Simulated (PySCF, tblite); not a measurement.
# C₃H₄N₂: protonation, NMR shifts

What do calculations give for the protonation, NMR shifts of C₃H₄N₂ (`c1c[nH]cn1`)?

Computed with tblite 0.8.0 and PySCF 2.14.0 and routines of our own; the level stands in each step. Atoms count from 0.

## Step 1: The starting structure

9 atoms, charge 0, multiplicity 1; geometry from: start built from the parent or by distance geometry.

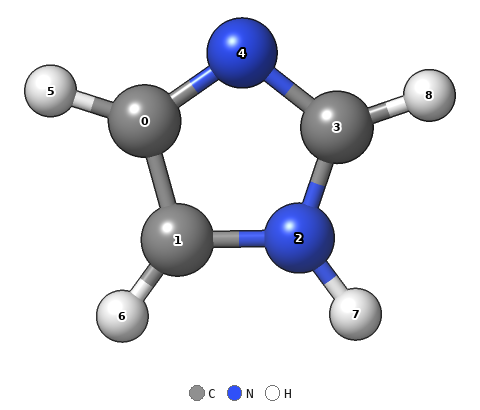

The starting geometry (carbon grey, nitrogen blue, hydrogen white).

## Step 2: Geometry optimisation with GFN2-xTB

The job: settings as JSON, then the geometry in Å.

```
{"job": {"kind": "relax", "xc": "GFN2-xTB", "basis": "xTB"}, "charge": 0, "multiplicity": 1}
C     -0.801600    -0.955100     0.074200
C     -0.886400     0.411400    -0.216000
N      0.410800     0.865900    -0.116800
C      1.221100    -0.149200     0.170800
N      0.481300    -1.285200     0.325600
H     -1.689900    -1.632600     0.092200
H     -1.754500     0.998500    -0.434100
H      0.727900     1.881300    -0.268600
H      2.318500    -0.123100     0.322400
```

Run with:

```
> OMP_NUM_THREADS=1 python redox_run.py task.json out
```

One launch serves the whole session: the jobs run in the order shown.

Standard output:

```text
step      E/eV     max force
  0    -388.73851    2.788
  1    -388.94687    1.339
  2    -388.99979    0.720
  3    -389.04418    0.491
  4    -389.04813    0.255
  5    -389.05096    0.193
  6    -389.05485    0.164
  7    -389.05668    0.151
  8    -389.05855    0.122
  9    -389.05908    0.057
 10    -389.05919    0.030
 11    -389.05921    0.016
 12    -389.05924    0.013
 13    -389.05925    0.012
 14    -389.05926    0.011
 15    -389.05927    0.008
```

The steps of the relaxation:

```tsv
step	energy from step 0 (eV)	largest force (eV/Å)
0	0.0000	2.7876
1	-0.2084	1.3391
2	-0.2613	0.7202
3	-0.3057	0.4914
4	-0.3096	0.2550
5	-0.3124	0.1927
6	-0.3163	0.1644
7	-0.3182	0.1509
8	-0.3200	0.1215
9	-0.3206	0.0570
10	-0.3207	0.0304
11	-0.3207	0.0165
12	-0.3207	0.0132
13	-0.3207	0.0122
14	-0.3207	0.0106
15	-0.3208	0.0078
```

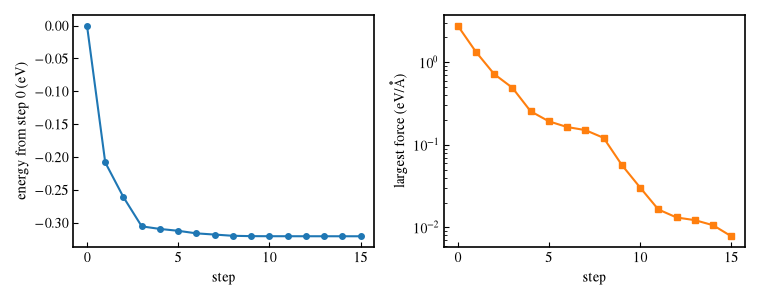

Energy and force, step by step.

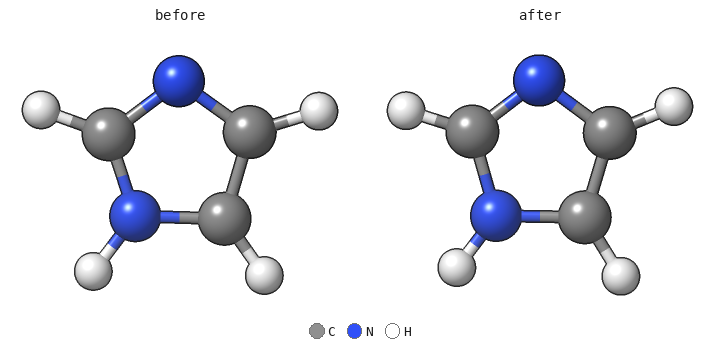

The geometry before (left) and after (right).

Close pairs (by a distance rule), those that changed most:

```tsv
bond	before (Å)	after (Å)	change (Å)
N2–H7	1.075	1.007	-0.068
C3–N4	1.364	1.301	-0.063
C0–H5	1.117	1.071	-0.046
C3–H8	1.108	1.071	-0.037
C0–C1	1.400	1.364	-0.035
N2–C3	1.330	1.355	+0.025
C1–N2	1.378	1.367	-0.011
C0–N4	1.348	1.359	+0.010
```

The next job starts from the end point, and lists it.

## Step 3: Vibrational analysis with GFN2-xTB

The job: settings as JSON, then the geometry in Å.

```
{"job": {"kind": "ir", "xc": "GFN2-xTB", "basis": "xTB"}, "charge": 0, "multiplicity": 1}
C     -0.804870    -0.922914     0.068951
C     -0.880625     0.411847    -0.203579
N      0.402115     0.877090    -0.124748
C      1.181750    -0.186282     0.187404
N      0.484400    -1.278036     0.309309
H     -1.591694    -1.648661     0.107911
H     -1.707386     1.049179    -0.439729
H      0.699931     1.827856    -0.269716
H      2.243502    -0.118091     0.313838
```

Standard output:

```text
mode    cm-1     km/mol
  1     573.6     25.83
  2     622.9     63.36
  3     650.9      0.00
  4     762.1      3.85
  5     800.1      6.91
  6     838.2      3.50
  7     874.0      7.19
  8     888.4      3.34
  9    1061.4     19.25
 10    1074.7     14.56
 11    1111.6      1.95
 12    1168.4      4.54
 13    1216.2     12.42
 14    1345.2     20.90
 15    1381.8      1.52
 16    1450.3     67.99
 17    1527.4     36.60
 18    3172.1     10.67
 19    3172.5     16.93
 20    3185.7     24.83
 21    3465.5      4.48
ZPE 181.493  H(298)-E 193.909  G(298)-E 112.553 kJ/mol  S 272.87 J/(mol K)
```

The strongest bands and the atoms that carry them (share of the mass-weighted mode):

```tsv
cm⁻¹	km/mol	atoms
574	25.8	N2 44 %, C1 21 %, C3 11 %
623	63.4	H7 65 %, C0 14 %, C1 10 %
1061	19.2	H6 47 %, H8 25 %
1345	20.9	N4 25 %, C0 22 %, C3 21 %, N2 15 %
1450	68.0	C3 30 %, C1 29 %, C0 15 %, N4 12 %
1527	36.6	C0 26 %, C3 24 %, N4 23 %, C1 19 %
3172	16.9	H8 77 %
3186	24.8	H6 51 %, H5 40 %
```

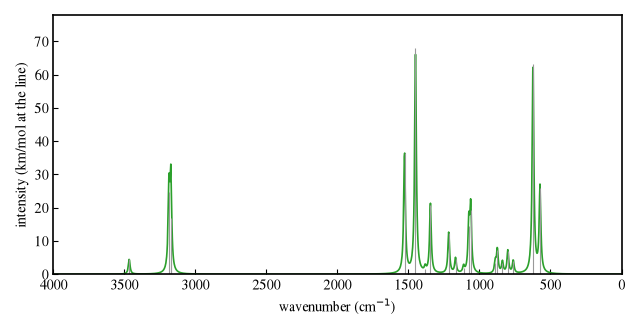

The infrared spectrum from these modes, unscaled. Lines are broadened to a width of 14 cm⁻¹ (Lorentzian).

## Step 4: Geometry optimisation at PBE0-D3(BJ)/def2-SVP

Settings changed since step 3:

```diff
@@ -1,2 +1,2 @@
-{"job": {"kind": "ir", "xc": "GFN2-xTB", "basis": "xTB"}, "charge": 0, "multiplicity": 1}
+{"job": {"xc": "PBE0", "basis": "def2-SVP", "d3": "d3bj", "grid": 1, "kind": "geom"}, "charge": 0, "multiplicity": 1}
 C     -0.804870    -0.922914     0.068951
```

Standard output:

```text
step   0  E = -225.80146839  max force = 0.014033
step   1  E = -225.80260811  max force = 0.002101
step   2  E = -225.80261646  max force = 0.000106
optimisation converged
```

Wall time 7.6 s (1 thread of AMD EPYC 7R43, shared host); peak memory 0.39 GiB.

Step by step:

```tsv
step	energy from step 0 (eV)	largest force component (eV/Å)
0	0.0000	0.7216
1	-0.0310	0.1080
2	-0.0312	0.0055
```

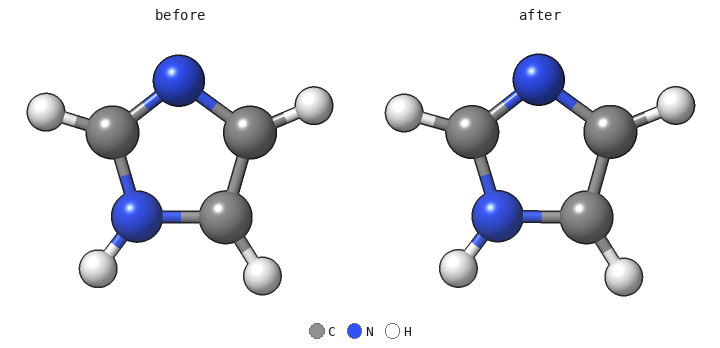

Before and after, at one scale.

Distances of close pairs at the start and the end, largest changes first:

```tsv
bond	before (Å)	after (Å)	change (Å)
C3–H8	1.071	1.090	+0.019
C0–H5	1.071	1.089	+0.018
C1–H6	1.070	1.087	+0.017
C0–C1	1.364	1.375	+0.010
C0–N4	1.359	1.367	+0.008
C3–N4	1.301	1.309	+0.008
N2–C3	1.355	1.360	+0.005
C1–N2	1.367	1.371	+0.004
```

The end geometry stands in the next job.

```tsv
at the end point	value
point group (found at 0.08 Å tolerance)	Cs
rotational constants (GHz, main isotopes)	9.817, 9.433, 4.811
dipole moment (D)	3.80
```

## Step 5: Harmonic vibrations (C₃H₄N₂): PBE0-D3(BJ)/def2-SVP

The job: settings as JSON, then the geometry in Å.

```
{"job": {"xc": "PBE0", "basis": "def2-SVP", "d3": "d3bj", "grid": 2, "kind": "hessian"}, "charge": 0, "multiplicity": 1}
C     -0.802850    -0.931286     0.076811
C     -0.888640     0.411019    -0.207842
N      0.400135     0.872264    -0.129942
C      1.190921    -0.186704     0.191340
N      0.493747    -1.286864     0.322827
H     -1.614645    -1.656766     0.115567
H     -1.726997     1.058627    -0.451397
H      0.703778     1.824393    -0.283257
H      2.270007    -0.092166     0.315966
```

Standard output:

```text
coarse grid: 7864 points
cycle   1  E = -225.7365063802  dE =  9.402e-01  |g| = 3.773e-01  |ddm| = 3.308e+00
cycle   2  E = -225.6714677336  dE =  6.504e-02  |g| = 6.547e-01  |ddm| = 1.129e+00
cycle   3  E = -225.7761163557  dE = -1.046e-01  |g| = 7.646e-02  |ddm| = 6.993e-01
cycle   4  E = -225.7772301591  dE = -1.114e-03  |g| = 3.186e-02  |ddm| = 8.488e-02
cycle   5  E = -225.7774468105  dE = -2.167e-04  |g| = 9.677e-03  |ddm| = 3.415e-02
cycle   6  E = -225.7774673182  dE = -2.051e-05  |g| = 3.242e-03  |ddm| = 1.122e-02
cycle   7  E = -225.7774698450  dE = -2.527e-06  |g| = 4.253e-04  |ddm| = 3.217e-03
final grid: 77096 points
cycle   8  E = -225.8026246242  dE = -1.723e-05  |g| = 6.028e-03  |ddm| = 1.747e-02
cycle   9  E = -225.8026222602  dE =  2.364e-06  |g| = 7.073e-03  |ddm| = 1.205e-02
cycle  10  E = -225.8026335462  dE = -1.129e-05  |g| = 8.669e-04  |ddm| = 6.309e-03
cycle  11  E = -225.8026337138  dE = -1.675e-07  |g| = 2.328e-04  |ddm| = 8.611e-04
cycle  12  E = -225.8026337233  dE = -9.535e-09  |g| = 1.064e-04  |ddm| = 2.541e-04
cycle  13  E = -225.8026337258  dE = -2.459e-09  |g| = 1.872e-05  |ddm| = 9.635e-05
cycle  14  E = -225.8026337258  dE = -8.561e-11  |g| = 5.492e-06  |ddm| = 2.144e-05
converged SCF energy = -225.8026337258

mode    cm-1
  1     578.4
  2     657.9
  3     694.3
  4     748.9
  5     831.7
  6     893.4
  7     910.8
  8     950.0
  9    1085.6
 10    1108.2
 11    1153.2
 12    1219.8
 13    1285.8
 14    1416.1
 15    1475.9
 16    1541.1
 17    1592.6
 18    3262.9
 19    3265.3
 20    3301.2
 21    3694.3
ZPE 189.413  H(298)-E 201.566  G(298)-E 120.516 kJ/mol  S 271.84 J/(mol K)
```

Wall time 88 s (1 thread of AMD EPYC 7R43, shared host); peak memory 1.4 GiB.

Zero-point energy 189.41 kJ/mol (xTB gave 181.49).

## Step 6: Single point (C₃H₄N₂): wB97X-D3(BJ)/def2-TZVP

Geometry: PBE0-D3(BJ)/def2-SVP.

Settings changed since step 5:

```diff
@@ -1,2 +1,2 @@
-{"job": {"xc": "PBE0", "basis": "def2-SVP", "d3": "d3bj", "grid": 2, "kind": "hessian"}, "charge": 0, "multiplicity": 1}
+{"job": {"kind": "sp", "xc": "wB97X", "basis": "def2-TZVP", "d3": "d3bj", "grid": 2}, "charge": 0, "multiplicity": 1}
 C     -0.802850    -0.931286     0.076811
```

Standard output:

```text
coarse grid: 7864 points
cycle   1  E = -226.3561208259  dE =  1.207e+00  |g| = 4.211e-01  |ddm| = 2.333e+00
cycle   2  E = -226.3587904385  dE = -2.670e-03  |g| = 4.778e-01  |ddm| = 6.033e-01
cycle   3  E = -226.4058199641  dE = -4.703e-02  |g| = 4.642e-02  |ddm| = 3.005e-01
cycle   4  E = -226.4063419032  dE = -5.219e-04  |g| = 1.985e-02  |ddm| = 6.912e-02
cycle   5  E = -226.4064288322  dE = -8.693e-05  |g| = 8.392e-03  |ddm| = 2.665e-02
cycle   6  E = -226.4064464006  dE = -1.757e-05  |g| = 1.358e-03  |ddm| = 1.126e-02
cycle   7  E = -226.4064474901  dE = -1.090e-06  |g| = 5.402e-04  |ddm| = 5.303e-03
final grid: 77096 points
cycle   8  E = -226.3892284278  dE = -3.679e-05  |g| = 2.253e-03  |ddm| = 3.770e-02
cycle   9  E = -226.3892292567  dE = -8.289e-07  |g| = 1.494e-03  |ddm| = 4.157e-03
cycle  10  E = -226.3892296886  dE = -4.319e-07  |g| = 2.697e-04  |ddm| = 8.916e-04
cycle  11  E = -226.3892297102  dE = -2.159e-08  |g| = 1.384e-04  |ddm| = 3.817e-04
cycle  12  E = -226.3892297144  dE = -4.173e-09  |g| = 2.673e-05  |ddm| = 1.074e-04
converged SCF energy = -226.3892297144
```

Run time: 12 s. Hardware: 1 thread of AMD EPYC 7R43, shared host; peak memory 0.62 GiB.

The fields below are evaluated on a grid from the run's orbitals.

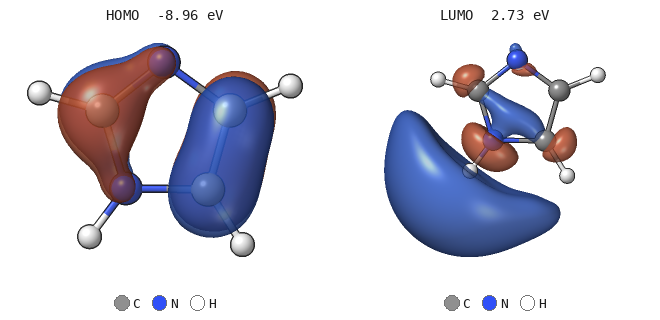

Frontier orbitals at wB97X/def2-TZVP; each surface holds 70 % of the orbital's density, blue and red mark the sign.

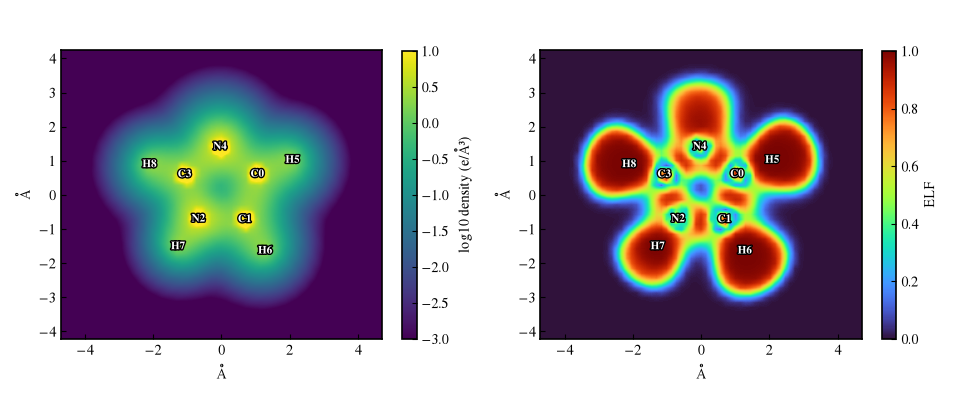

Density (left) and ELF (right) in a plane through or near 9 of the atoms.

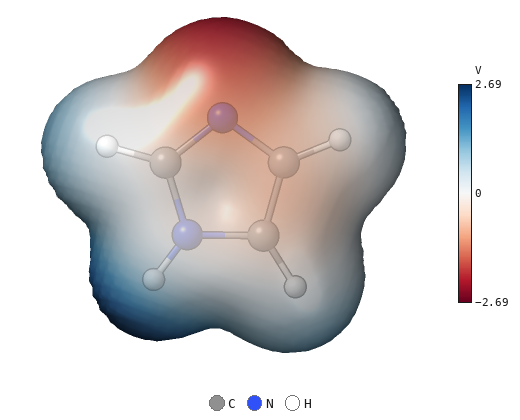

The potential that a unit positive charge feels on the 0.002 e/bohr³ surface, from -2.09 V near N4 to 2.69 V near H7.

## Step 7: Relaxing the molecule with GFN2-xTB

This step treats C3H5N2+, `c1c[nH+]c[nH]1`.

The job: settings as JSON, then the geometry in Å.

```
{"job": {"kind": "relax", "xc": "GFN2-xTB", "basis": "xTB"}, "charge": 1, "multiplicity": 1}
C     -0.786600    -0.937400     0.071500
C     -0.899400     0.419700    -0.230900
N      0.417600     0.864700    -0.126800
C      1.188400    -0.172100     0.170700
N      0.490500    -1.290700     0.334200
H     -1.625600    -1.658500     0.106800
H     -1.726600     1.064500    -0.462400
H      0.715200     1.833400    -0.278200
H      2.279000    -0.099000     0.314700
H      0.696100    -1.867200    -0.510400
```

Standard output:

```text
step      E/eV     max force
  0    -390.49847    3.986
  1    -390.77753    2.261
  2    -390.91742    1.718
  3    -391.15461    2.500
  4    -391.28501    1.546
  5    -391.54689    0.993
  6    -391.61918    1.667
  7    -391.65861    1.007
  8    -391.71604    0.629
  9    -391.77636    0.540
 10    -391.80622    0.444
 11    -391.84184    0.437
 12    -391.86554    0.471
 13    -391.87712    0.270
 14    -391.88048    0.158
 15    -391.88357    0.174
 16    -391.88762    0.200
 17    -391.89182    0.151
 18    -391.89358    0.071
 19    -391.89392    0.050
 20    -391.89403    0.039
 21    -391.89411    0.020
 22    -391.89415    0.012
 23    -391.89416    0.007
```

Along the way:

```tsv
step	energy from step 0 (eV)	largest force (eV/Å)
0	0.0000	3.9864
1	-0.2791	2.2605
2	-0.4189	1.7180
3	-0.6561	2.5002
4	-0.7865	1.5463
5	-1.0484	0.9926
6	-1.1207	1.6668
7	-1.1601	1.0072
8	-1.2176	0.6293
9	-1.2779	0.5395
10	-1.3077	0.4442
11	-1.3434	0.4372
12	-1.3671	0.4707
13	-1.3786	0.2697
14	-1.3820	0.1584
15	-1.3851	0.1739
16	-1.3892	0.2002
17	-1.3933	0.1512
18	-1.3951	0.0713
19	-1.3954	0.0496
20	-1.3956	0.0388
21	-1.3956	0.0202
22	-1.3957	0.0117
23	-1.3957	0.0075
```

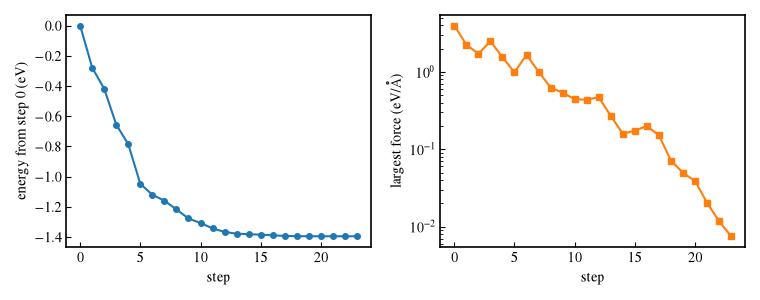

Energy and force, step by step.

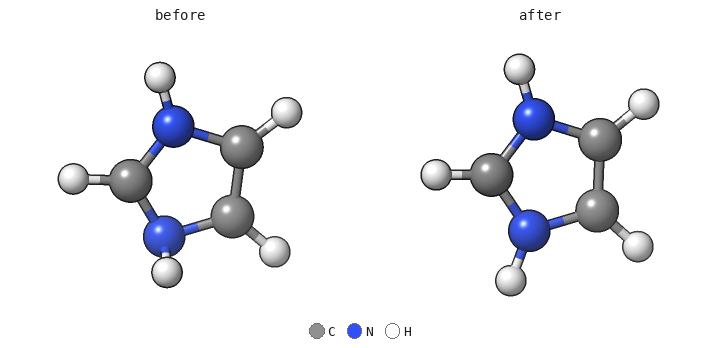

The geometry before (left) and after (right).

Close pairs (by a distance rule), those that changed most:

```tsv
bond	before (Å)	after (Å)	change (Å)
C0–H5	1.107	1.071	-0.036
C0–C1	1.395	1.362	-0.033
C1–N2	1.394	1.362	-0.032
N4–H9	1.043	1.013	-0.030
C3–H8	1.102	1.074	-0.029
N2–H7	1.025	1.013	-0.012
C0–N4	1.351	1.362	+0.011
C1–H6	1.074	1.072	-0.002
```

The end geometry stands in the next job.

## Step 8: Vibrational analysis with GFN2-xTB

The job: settings as JSON, then the geometry in Å.

```
{"job": {"kind": "ir", "xc": "GFN2-xTB", "basis": "xTB"}, "charge": 1, "multiplicity": 1}
C     -0.841283    -0.903696    -0.091019
C     -0.893613     0.455154    -0.171982
N      0.390682     0.903166    -0.098501
C      1.208202    -0.135802     0.023480
N      0.472836    -1.241084     0.028991
H     -1.629828    -1.628568    -0.111084
H     -1.735760     1.109654    -0.275582
H      0.672094     1.875417    -0.129292
H      2.278221    -0.090734     0.103893
H      0.827133    -2.186210     0.110441
```

Standard output:

```text
mode    cm-1     km/mol
  1     603.4      0.00
  2     605.3      2.41
  3     739.0      0.00
  4     759.8    244.46
  5     797.9     13.30
  6     826.1      0.07
  7     834.8     17.54
  8     856.5      0.07
  9     877.1      0.00
 10    1049.4     35.71
 11    1072.1     42.60
 12    1109.7     25.04
 13    1117.7      0.09
 14    1192.9      5.83
 15    1219.0      4.98
 16    1387.7      3.30
 17    1389.5      0.39
 18    1479.8     39.58
 19    1530.2     17.39
 20    3155.5     44.77
 21    3179.4     29.09
 22    3194.4     22.83
 23    3402.3    248.24
 24    3410.9     20.57
ZPE 214.073  H(298)-E 226.638  G(298)-E 146.624 kJ/mol  S 268.37 J/(mol K)
```

The strongest bands and the atoms that carry them (share of the mass-weighted mode):

```tsv
cm⁻¹	km/mol	atoms
760	244.5	H9 45 %, H7 45 %
1049	35.7	H8 25 %, H5 24 %, H6 24 %
1072	42.6	H5 32 %, H6 32 %, H7 10 %, H9 10 %
1110	25.0	H7 30 %, H9 29 %, H6 11 %, H5 11 %
1480	39.6	C3 58 %, N4 19 %, N2 19 %
3156	44.8	H8 91 %
3179	29.1	H6 56 %, H5 36 %
3402	248.2	H9 48 %, H7 46 %
```

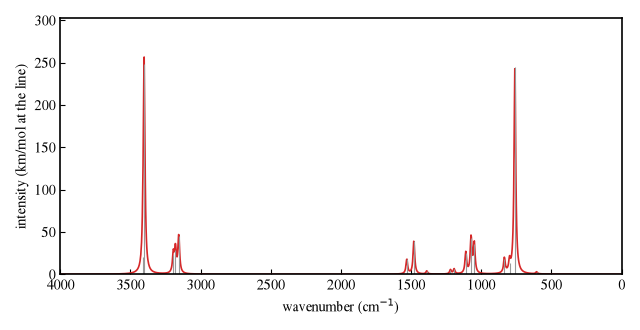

The infrared spectrum from these modes, unscaled. Lines are broadened to a width of 14 cm⁻¹ (Lorentzian).

## Step 9: Geometry optimisation at PBE0-D3(BJ)/def2-SVP

This step treats C3H5N2+, `c1c[nH+]c[nH]1`.

Settings changed since step 8:

```diff
@@ -1,2 +1,2 @@
-{"job": {"kind": "ir", "xc": "GFN2-xTB", "basis": "xTB"}, "charge": 1, "multiplicity": 1}
+{"job": {"xc": "PBE0", "basis": "def2-SVP", "d3": "d3bj", "grid": 1, "kind": "geom"}, "charge": 1, "multiplicity": 1}
 C     -0.841283    -0.903696    -0.091019
```

Standard output:

```text
step   0  E = -226.18016726  max force = 0.011095
step   1  E = -226.18128922  max force = 0.002449
step   2  E = -226.18130330  max force = 0.000251
optimisation converged
```

Wall time 11 s (1 thread of AMD EPYC 7R43, shared host); peak memory 0.41 GiB.

Step by step:

```tsv
step	energy from step 0 (eV)	largest force component (eV/Å)
0	0.0000	0.5705
1	-0.0305	0.1259
2	-0.0309	0.0129
```

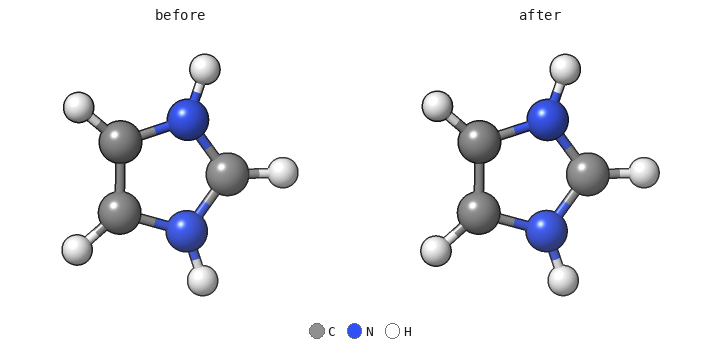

The geometry before (left) and after (right).

Close pairs (by a distance rule), those that changed most:

```tsv
bond	before (Å)	after (Å)	change (Å)
C0–H5	1.071	1.087	+0.016
C1–H6	1.072	1.087	+0.016
C3–H8	1.074	1.089	+0.015
C0–N4	1.362	1.374	+0.012
C1–N2	1.362	1.374	+0.012
N2–H7	1.013	1.018	+0.005
N4–H9	1.013	1.018	+0.005
C3–N4	1.328	1.330	+0.002
```

The end geometry stands in the next job.

```tsv
at the end point	value
point group (found at 0.08 Å tolerance)	C2v
rotational constants (GHz, main isotopes)	9.370, 9.112, 4.620
```

(Part 1 of 3 ends here.)
